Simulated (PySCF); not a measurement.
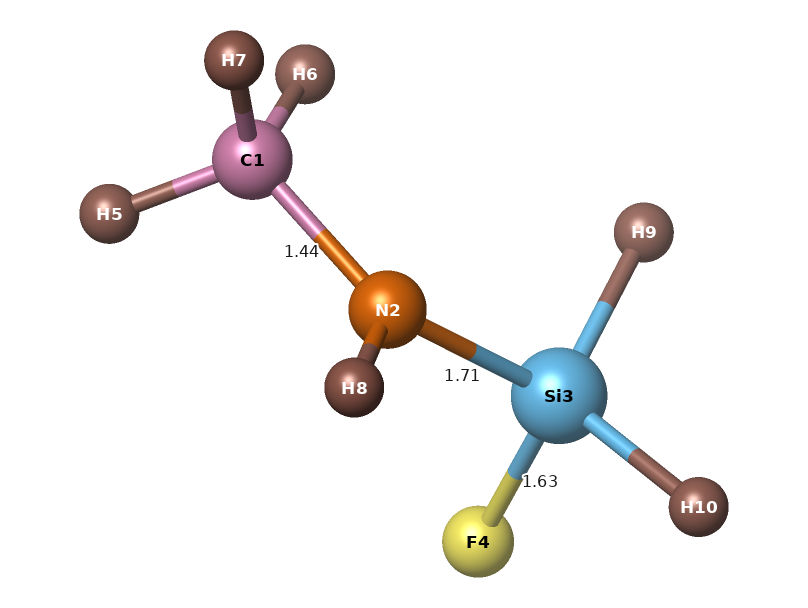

The numbers beside the sticks are distances in Å. Sticks don't show bond order. The geometry was computed by an optimisation with PBE0-D3(BJ)/def2-SVP. No frequency run is at hand to confirm it as a minimum.

**Which of the marked bonds are single, double, triple or aromatic?**

C1–N2 single; N2–Si3 single; Si3–F4 single.

**Write the SMILES.**

CN[SiH2]F

Timing: the PBE0-D3(BJ)/def2-SVP geometry optimisation behind this (10 atoms in its input) took 56 s (wall time) on one thread of Arm Neoverse V2, with a peak memory of 0.39 GiB. The host was shared, so the time is rough.
